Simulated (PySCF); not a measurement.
## NMR shielding calculation, with input and output: C5H3F3

System: C5H3F3.
Method: GIAO OLYP/cc-pVDZ NMR shielding, non-relativistic, gas phase (PySCF 2.14.0).

The geometry comes from this level: GFN2-xTB. Figures and captions count atoms from 1; the log counts them from 0 in places.

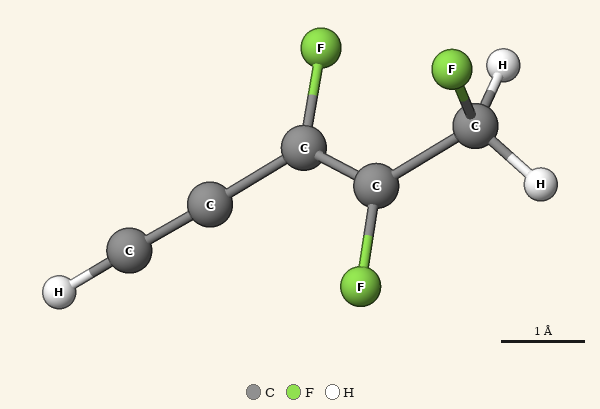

**Figure 1.** The structure as given in the input (ball-and-stick view, seen at a tilt).

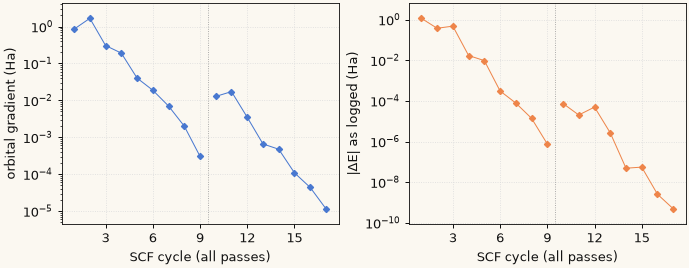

**Figure 2.** Convergence of the self-consistent field: orbital gradient and size of the energy change against the SCF cycle. The dotted line marks the change from a coarse to the final integration grid. The first 9 cycles use a coarse grid, the final grid takes over at cycle 10, and the field converges after 17 cycles in all.

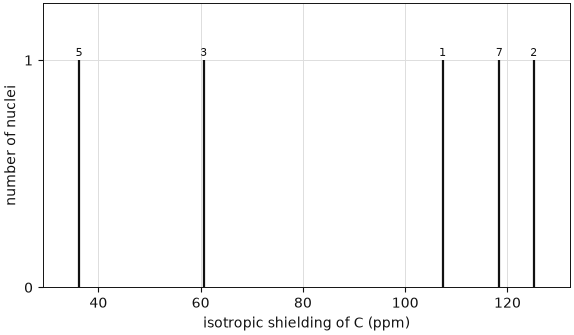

**Figure 3.** Isotropic shieldings of the carbon nuclei in this fixed geometry, labelled by atom number; shielding grows to the right, so chemical shift grows to the left. The least shielded is C5 (36.2 ppm), the most shielded C2 (125.1 ppm).

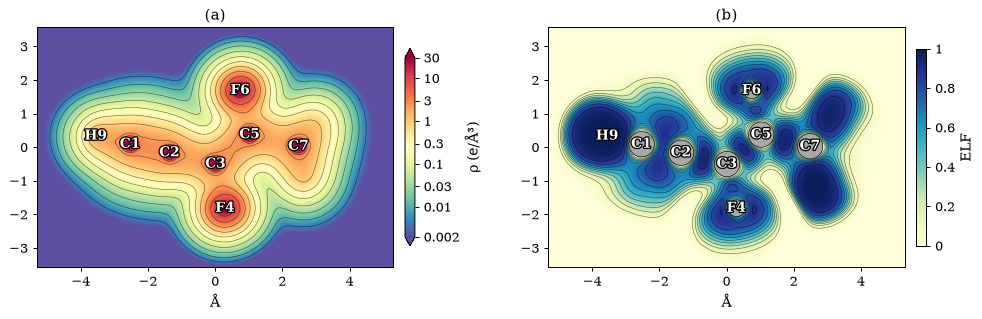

**Figure 4.** (a) total electron density; (b) electron localisation function on the plane of atoms F4, C3 and C5. Grey discs, where drawn, cover atomic cores. Atoms in the plane: C, F and H. C–C (1.20 Å): ρ is about 2.7 e/Å³ halfway; the ELF peaks at about 0.85 between the atoms; a multiple bond by its length, whose ELF region spreads away from the axis. C–F (1.35 Å): ρ is about 2.2 e/Å³ halfway, with its minimum of 1.7 e/Å³ about 0.5 Å from C; the ELF peaks at about 0.85 between the atoms (a polar covalent bond). C–H (1.05 Å): ρ at the midpoint is about 2.1 e/Å³; the ELF climbs to about 1 towards the hydrogen, as it does in any bond to H; a covalent bond by its length.

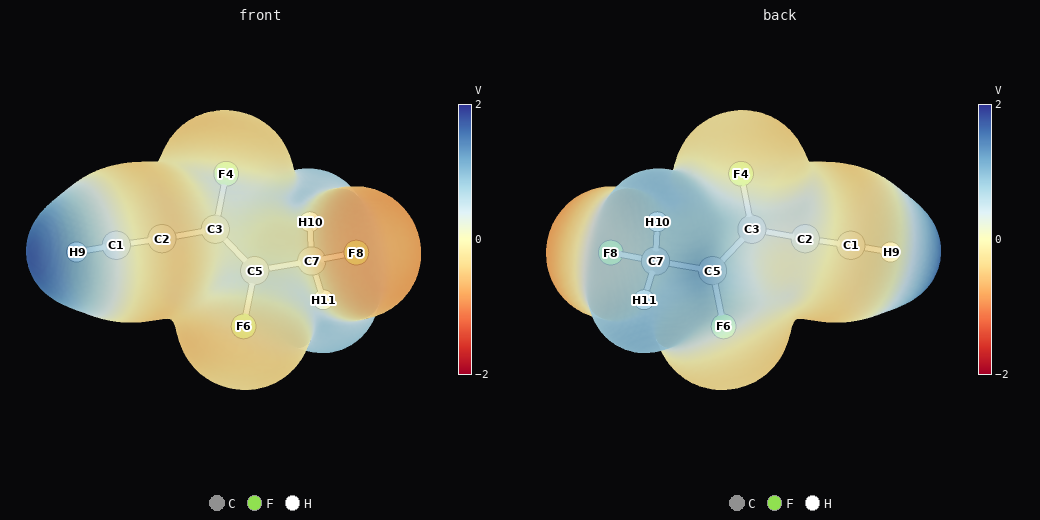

**Figure 5.** The electrostatic potential painted on the density surface at 0.002 e/bohr³, seen at a tilt and from behind; the colour scale runs from red (negative) to blue (positive). Its dipole moment is 1.51 D.

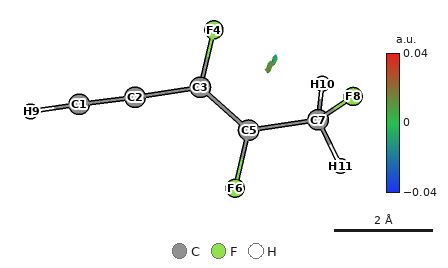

**Figure 6.** Non-covalent interaction (NCI) plot: the surface where the reduced density gradient is 0.5, for densities under 0.05 a.u., coloured by sign(λ₂)ρ; seen at a tilt.

The input that produced these results follows, with the program's output.

### The input
```
{"job": {"kind": "nmr", "xc": "OLYP", "basis": "cc-pVDZ", "pop": false}, "charge": 0, "multiplicity": 1}
C      3.057181    -0.144509    -0.114053
C      1.873397    -0.200812     0.079269
C      0.490276    -0.280048     0.341621
F      0.142077    -0.883851     1.493929
C     -0.480697     0.175122    -0.461632
F     -0.140199     0.755959    -1.626863
C     -1.949862     0.107305    -0.186707
F     -2.389395     1.262290     0.419758
H      4.087908    -0.085657    -0.302668
H     -2.179771    -0.715860     0.496576
H     -2.505493     0.012732    -1.125273
```

The first line tells a small driver script what to run in PySCF; the rest is the geometry in Å.

Launched with:
```bash
OMP_NUM_THREADS=1 python <driver script> task.json out
```

### Output
```
coarse grid: 10552 points
cycle   1  E = -491.4986047005  dE =  1.154e+00  |g| = 8.515e-01  |ddm| = 7.196e+00
cycle   2  E = -491.1242322227  dE =  3.744e-01  |g| = 1.672e+00  |ddm| = 3.658e+00
cycle   3  E = -491.6007654801  dE = -4.765e-01  |g| = 3.061e-01  |ddm| = 2.510e+00
cycle   4  E = -491.6178036318  dE = -1.704e-02  |g| = 1.910e-01  |ddm| = 6.324e-01
cycle   5  E = -491.6273929270  dE = -9.589e-03  |g| = 4.029e-02  |ddm| = 2.829e-01
cycle   6  E = -491.6277009544  dE = -3.080e-04  |g| = 1.885e-02  |ddm| = 7.807e-02
cycle   7  E = -491.6277789254  dE = -7.797e-05  |g| = 7.042e-03  |ddm| = 3.880e-02
cycle   8  E = -491.6277927649  dE = -1.384e-05  |g| = 2.006e-03  |ddm| = 1.441e-02
cycle   9  E = -491.6277935218  dE = -7.569e-07  |g| = 3.054e-04  |ddm| = 3.186e-03
final grid: 106968 points
cycle  10  E = -491.6340440757  dE = -7.416e-05  |g| = 1.280e-02  |ddm| = 1.263e-01
cycle  11  E = -491.6340239097  dE =  2.017e-05  |g| = 1.729e-02  |ddm| = 5.150e-02
cycle  12  E = -491.6340733513  dE = -4.944e-05  |g| = 3.486e-03  |ddm| = 2.872e-02
cycle  13  E = -491.6340760170  dE = -2.666e-06  |g| = 6.602e-04  |ddm| = 6.371e-03
cycle  14  E = -491.6340760655  dE = -4.855e-08  |g| = 4.754e-04  |ddm| = 1.474e-03
cycle  15  E = -491.6340761204  dE = -5.483e-08  |g| = 1.089e-04  |ddm| = 6.841e-04
cycle  16  E = -491.6340761229  dE = -2.539e-09  |g| = 4.379e-05  |ddm| = 1.886e-04
cycle  17  E = -491.6340761234  dE = -4.896e-10  |g| = 1.158e-05  |ddm| = 8.809e-05
converged SCF energy = -491.6340761234

GIAO shielding tensors (ppm)
atom      isotropic    diamagn.    paramagn.     s11        s22        s33       span
  0 C      107.320     263.812    -156.492     55.906     73.078    192.975    137.069
  1 C      125.135     244.771    -119.637     41.263     46.834    287.307    246.045
  2 C       60.584     254.390    -193.805      8.913     73.046     99.793     90.880
  3 F      317.188     474.613    -157.425    280.053    312.272    359.240     79.187
  4 C       36.241     252.625    -216.385    -32.441     49.141     92.021    124.462
  5 F      306.143     473.072    -166.929    243.094    302.008    373.327    130.233
  6 C      118.408     244.388    -125.980     88.579    102.229    164.417     75.838
  7 F      399.013     468.023     -69.009    360.508    395.011    441.522     81.014
  8 H       28.543      35.664      -7.121     25.359     25.583     34.687      9.328
  9 H       26.078      29.866      -3.788     22.807     26.263     29.165      6.358
 10 H       26.697      27.693      -0.995     22.995     26.679     30.418      7.423
```

### Key numbers

```tsv
quantity	value
outcome	converged
total energy	−491.634076 hartree
HOMO	−5.78 eV
LUMO	−1.89 eV
dipole moment	1.51 D
isotropic shielding, C	36.2 to 125.1 ppm
isotropic shielding, F	306.1 to 399.0 ppm
isotropic shielding, H	26.1 to 28.5 ppm
hardware	1 CPU thread, shared host
wall time	35 s
peak memory	0.61 GiB
```

### Notes

Settings chosen away from the usual ones: OLYP/cc-pVDZ.

Hardware: one thread of Arm Neoverse N1. The machine was shared with other jobs.
